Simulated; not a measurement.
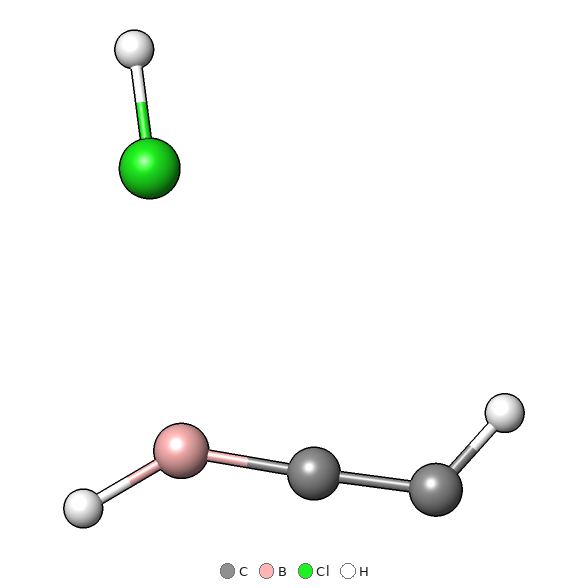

Rendered structure (ball-and-stick style). Every bond is drawn as one stick, whatever its order.

State: charge −1, singlet. The computed structure is the end point of a PBE0-D4/def2-TZVPD optimisation. No frequency run is at hand to confirm it as a minimum.

Give the formula.

Answer. C2H3BCl(-), 7 atoms: 2 carbon, 3 hydrogen, 1 boron and 1 chlorine. Judged by distances it falls into 2 fragments: C2H2B, HCl.

What is the point group of this geometry?

Answer. Cs.

Time and hardware: the PBE0-D4/def2-TZVPD run behind this (7 atoms in its input) took 1.7 min on 2 threads of Arm Neoverse V2. The host was shared, so the time is rough. The program was a development build.
